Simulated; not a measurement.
## Run report: WH3BrO2F4, geometry relaxation (part 1 of 2)

The run: geometry relaxation of WH3BrO2F4. Method and program: RKS PBE/def2-SVP.

The input holds or restrains some coordinates. It belongs to a series of runs on one base structure; here: pulled along the bonds that form and break, towards end A.

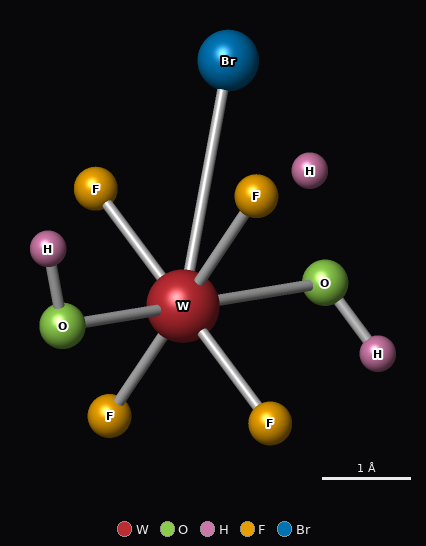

Figure 1. The starting structure (ball-and-stick view, seen at a tilt). Sticks mark near contacts.

The input
```yaml
crystal:
  periodic: [false, false, false]
  atoms:
    - { symbol: W, position_ang: [0.0, 0.0, 0.0] }
    - { symbol: O, position_ang: [0.0, 0.0, 2.29] }
    - { symbol: H, position_ang: [-0.9095, -0.2814, 2.6271] }
    - { symbol: F, position_ang: [1.85, 0.0, 0.0] }
    - { symbol: F, position_ang: [0.0, 1.85, 0.0] }
    - { symbol: F, position_ang: [-1.85, 0.0, 0.0] }
    - { symbol: F, position_ang: [0.0, -1.85, 0.0] }
    - { symbol: O, position_ang: [0.0, 0.0, -1.94] }
    - { symbol: H, position_ang: [0.5278, 0.7924, -2.2771] }
    - { symbol: Br, position_ang: [1.8861, 1.9648, 0.905] }
    - { symbol: H, position_ang: [0.9076, 0.9455, 2.1267] }
basis:
  gaussian: { orbitals: def2-SVP }
hamiltonian:
  xc: pbe
relax:
  f_tol: 0.15
  max_steps: 25
  restrain:
    - { distance: [0, 9], at: 3.77, k: 30.0 }
    - { distance: [10, 1], at: 2.21, k: 30.0 }
    - { distance: [0, 1], at: 1.94, k: 30.0 }
    - { distance: [10, 9], at: 1.55, k: 30.0 }
```

Machine: 4 threads of Arm Neoverse V1, 24 GiB of memory available, shared host.

Command:
```bash
dft run input.yaml --threads 4 --pin off --max-ram 5120MiB --backend cpu --events-out ev --progress --plain --runs-dir out
```

The program's output
```
The last accepted step is kept in [file] (removed where the run ends without a failure and the disk answers)
Engine: dft, aarch64-unknown-linux-gnu
Functional definition: PBE
  parameter kappa = 0.804
  parameter beta = 0.06672455060314922
  exchange = pbe_x(kappa = kappa, mu = beta*pi^2/3)
  correlation = pbe_c(beta = beta)
1704 factors; their error is unknown
mean field evaluation 1: about -86819.1999 eV, gradient 1.1e2 eV
mean field evaluation 2: about -86515.1022 eV, gradient 3.5e2 eV
mean field evaluation 4: about -86758.6802 eV, gradient 1.5e2 eV
mean field evaluation 8: about -86840.6305 eV, gradient 7.2e0 eV
mean field evaluation 16: about -86840.7464 eV, gradient 4.6e-2 eV
mean field evaluation 32: about -86824.6614 eV, gradient 5.9e1 eV
mean field evaluation 64: about -86835.7052 eV, gradient 1.9e1 eV
mean field -86840.62381687 eV, -3191.3340625809 hartree, gradient 4.8e-5 eV, S^2 0.000000; 4 other end points of the search recorded, 0 dependent functions left out
the calculation of the forces begins
reference -86840.62388609 eV, -3191.3340651249 hartree; 52, 52 occupied and 111, 111 virtual orbitals, 1704 factors
relax step   1: F+E_penalty+E_count = -86840.62381687 eV  Δ(F+E_penalty+E_count) = +0.000e0 eV  max|allowed force component| = 6.470e0 eV/Å  E_restraint = 27.36507657 eV  max|allowed force component, restraints' pulls added| = 2.444e1 eV/Å  Δτ_max = 0.0000 Å  (201 SCF iters, accepted)
  distance W 0 - Br 9 = 2.8700 Å
  distance H 10 - O 1 = 1.3207 Å
  distance W 0 - O 1 = 2.2900 Å
  distance H 10 - Br 9 = 1.8679 Å
these checks for a lower state are left out or cut short: starts, cluster_reference, orbital_swaps, neighbouring_geometries, increment
1704 factors; their error is unknown
mean field -86842.53820836 eV, -3191.4044151705 hartree, gradient 2.1e-5 eV, S^2 0.000000; 0 other end points of the search recorded, 0 dependent functions left out
[... from here on the field's lines of each further geometry are left out, up to the last ...]
relax step   2: F+E_penalty+E_count = -86842.53820836 eV  Δ(F+E_penalty+E_count) = -1.914e0 eV  max|allowed force component| = 4.579e0 eV/Å  E_restraint = 13.50616908 eV  max|allowed force component, restraints' pulls added| = 1.861e1 eV/Å  Δτ_max = 0.1950 Å  (61 SCF iters, accepted)
relax step   3: F+E_penalty+E_count = -86843.79347974 eV  Δ(F+E_penalty+E_count) = -1.255e0 eV  max|allowed force component| = 4.383e0 eV/Å  E_restraint = 4.52497107 eV  max|allowed force component, restraints' pulls added| = 1.013e1 eV/Å  Δτ_max = 0.1948 Å  (53 SCF iters, accepted)
relax step   4: F+E_penalty+E_count = -86845.05170351 eV  Δ(F+E_penalty+E_count) = -1.258e0 eV  max|allowed force component| = 3.405e0 eV/Å  E_restraint = 0.51525467 eV  max|allowed force component, restraints' pulls added| = 3.681e0 eV/Å  Δτ_max = 0.1964 Å  (46 SCF iters, accepted)
relax step   5: F+E_penalty+E_count = -86845.78062315 eV  Δ(F+E_penalty+E_count) = -7.289e-1 eV  max|allowed force component| = 1.202e0 eV/Å  E_restraint = 0.02682628 eV  max|allowed force component, restraints' pulls added| = 7.347e-1 eV/Å  Δτ_max = 0.1956 Å  (39 SCF iters, accepted)
relax step   6: F+E_penalty+E_count = -86845.96689595 eV  Δ(F+E_penalty+E_count) = -1.863e-1 eV  max|allowed force component| = 1.059e0 eV/Å  E_restraint = 0.03572023 eV  max|allowed force component, restraints' pulls added| = 4.855e-1 eV/Å  Δτ_max = 0.1999 Å  (38 SCF iters, accepted)
relax step   7: F+E_penalty+E_count = -86846.03926382 eV  Δ(F+E_penalty+E_count) = -7.237e-2 eV  max|allowed force component| = 1.083e0 eV/Å  E_restraint = 0.04250121 eV  max|allowed force component, restraints' pulls added| = 4.443e-1 eV/Å  Δτ_max = 0.1735 Å  (38 SCF iters, accepted)
relax step   8: F+E_penalty+E_count = -86846.05591105 eV  Δ(F+E_penalty+E_count) = -1.665e-2 eV  max|allowed force component| = 1.751e0 eV/Å  E_restraint = 0.04919311 eV  max|allowed force component, restraints' pulls added| = 1.751e0 eV/Å  Δτ_max = 0.1943 Å  (38 SCF iters, accepted)
relax step   9: F+E_penalty+E_count = -86846.12300448 eV  Δ(F+E_penalty+E_count) = -6.709e-2 eV  max|allowed force component| = 1.026e0 eV/Å  E_restraint = 0.04063293 eV  max|allowed force component, restraints' pulls added| = 3.983e-1 eV/Å  Δτ_max = 0.1891 Å  (38 SCF iters, accepted)
relax step  10: F+E_penalty+E_count = -86846.12971864 eV  Δ(F+E_penalty+E_count) = -6.714e-3 eV  max|allowed force component| = 1.010e0 eV/Å  E_restraint = 0.03930777 eV  max|allowed force component, restraints' pulls added| = 2.440e-1 eV/Å  Δτ_max = 0.0909 Å  (33 SCF iters, accepted)
relax step  11: F+E_penalty+E_count = -86846.13682556 eV  Δ(F+E_penalty+E_count) = -7.107e-3 eV  max|allowed force component| = 9.945e-1 eV/Å  E_restraint = 0.04236455 eV  max|allowed force component, restraints' pulls added| = 5.015e-2 eV/Å  Δτ_max = 0.0940 Å  (32 SCF iters, accepted)
relax step  12: F+E_penalty+E_count = -86846.13647665 eV  Δ(F+E_penalty+E_count) = +3.489e-4 eV  max|allowed force component| = 1.014e0 eV/Å  E_restraint = 0.04523475 eV  max|allowed force component, restraints' pulls added| = 5.410e-1 eV/Å  Δτ_max = 0.1712 Å  (32 SCF iters, rejected (line search))
the calculation of the forces begins
reference -86846.14166218 eV, -3191.5368396560 hartree; 52, 52 occupied and 111, 111 virtual orbitals, 1704 factors
relax step  13: F+E_penalty+E_count = -86846.14159150 eV  Δ(F+E_penalty+E_count) = -4.766e-3 eV  max|allowed force component| = 9.920e-1 eV/Å  E_restraint = 0.04399963 eV  max|allowed force component, restraints' pulls added| = 1.103e-1 eV/Å  Δτ_max = 0.0847 Å  (33 SCF iters, accepted)
  distance W 0 - Br 9 = 3.7916 Å
  distance H 10 - O 1 = 2.2058 Å
  distance W 0 - O 1 = 1.9230 Å
  distance H 10 - Br 9 = 1.5035 Å
1704 factors; their error is unknown
mean field evaluation 192: about -86846.1416 eV, gradient 3.0e-3 eV
```

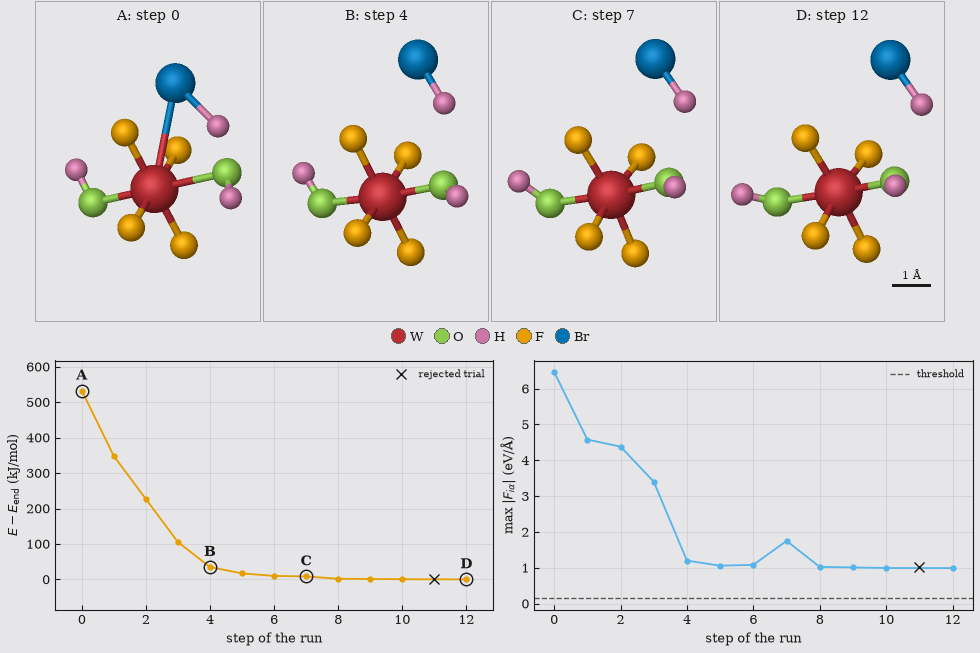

Figure 2. Frames of the restrained relaxation (ball-and-stick view, seen at a tilt) above the curves, on which the letters mark them (the first geometry is step 0 here and step 1 in the log).

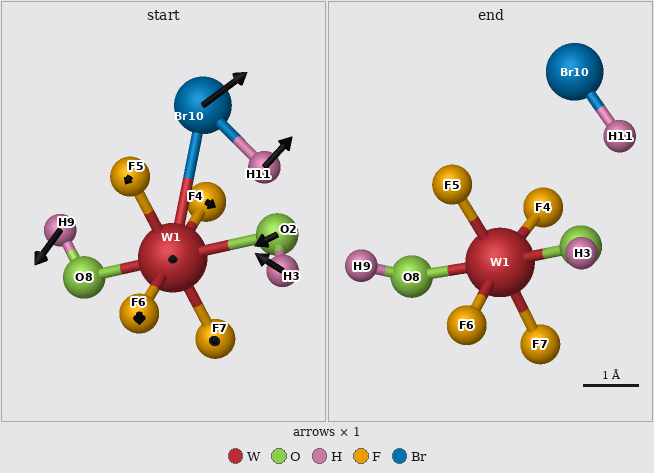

Figure 3. Before (left) and after (right) the restrained relaxation, at one scale (ball-and-stick view, seen at a tilt). The black arrows give the displacements, at true length. Br10 moves most after the best rigid fit: 1.10 Å. By element the largest moves are Br 1.10 Å, H 0.92 Å, O 0.50 Å, F 0.27 Å, W 0.15 Å. Among the contacts that change: W1–Br10 2.870 → 3.792 Å, W1–O2 2.290 → 1.923 Å, Br10–H11 1.868 → 1.504 Å, W1–O8 1.940 → 1.880 Å. Bonds break: W1–Br10 (2.87 → 3.79 Å). Among the angles that change: W1–O8–H9 109.5° → 133.4°, W1–O2–H3 109.5° → 127.0°, O2–W1–O8 180.0° → 170.5°. Over 12 geometry steps the energy falls by 532.4 kJ/mol. The largest force component goes from 6.5 to 0.99 eV/Å. The line search rejected the trial step at point 11 (counted from 0) and went back. (Atoms are counted from 1 in the order of the input.)

```
mean field -86846.14159150 eV, -3191.5368370585 hartree, gradient 1.4e-5 eV, S^2 0.000000; 1 other end points of the search recorded, 0 dependent functions left out
the calculation of the forces begins
reference -86846.14166218 eV, -3191.5368396560 hartree; 52, 52 occupied and 111, 111 virtual orbitals, 1704 factors
Total energy: -86846.14166218 eV, -3191.5368396560 hartree
Atom 0 at     0.045301    -0.131839    -0.067232 Å, force    -0.436743    -0.407879     0.132198 eV/Å
Atom 1 at    -0.171991    -0.017351     1.840000 Å, force     0.130661     0.025593    -0.467884 eV/Å
Atom 2 at    -0.966095     0.279421     2.324199 Å, force     0.008367    -0.004508    -0.002317 eV/Å
Atom 3 at     1.900736    -0.193677     0.091629 Å, force    -0.009236     0.006870     0.000011 eV/Å
Atom 4 at    -0.087170     1.746387    -0.143446 Å, force     0.013888     0.006854    -0.002266 eV/Å
Atom 5 at    -1.843426    -0.252011    -0.087563 Å, force    -0.013146     0.002632    -0.002970 eV/Å
Atom 6 at     0.078069    -2.005099    -0.115516 Å, force     0.007610     0.010910     0.004508 eV/Å
Atom 7 at     0.020820    -0.044046    -1.944521 Å, force    -0.039706     0.110322    -0.035080 eV/Å
Atom 8 at    -0.354182     0.594997    -2.582462 Å, force     0.040533    -0.106547     0.072217 eV/Å
Atom 9 at     2.235674     2.292605     1.856485 Å, force    -0.255324    -0.636223     0.974460 eV/Å
Atom 10 at     1.554263     1.151912     2.560127 Å, force     0.553095     0.991975    -0.672877 eV/Å
Dipole moment:    -0.396981     0.158380    -0.078120 e Å
```

Trajectory as extended XYZ (Å, eV, eV/Å), 13 frames, from step=1 to step=13
```
11
Properties=species:S:1:pos:R:3:forces:R:3 step=1 energy=-86840.62382
W     0.0000    0.0000    0.0000   -0.8432  -1.6094  -0.0303
O     0.0000    0.0000    2.2900    0.0619  -0.0350  -2.4829
H    -0.9095   -0.2814    2.6271    1.2623   0.9551   0.0875
F     1.8500    0.0000    0.0000    0.9008  -4.1054  -2.4842
F     0.0000    1.8500    0.0000   -4.9546   0.6892  -3.0281
F    -1.8500    0.0000    0.0000   -1.0823  -0.1325   0.4380
F     0.0000   -1.8500    0.0000   -0.1879  -0.7525   0.1705
O     0.0000    0.0000   -1.9400    0.8762   1.2308   0.9456
H     0.5278    0.7924   -2.2771   -0.6474  -0.9622   0.0652
Br    1.8861    1.9648    0.9050    5.2633   4.5798   6.4703
H     0.9076    0.9455    2.1267   -0.6492   0.1421  -0.1516
```

The PBE/def2-SVP relaxation behind this (11 atoms in its input) took 55 s of wall time on 4 threads of Arm Neoverse V1. The machine was shared, so the time is rough. The program was a development build.
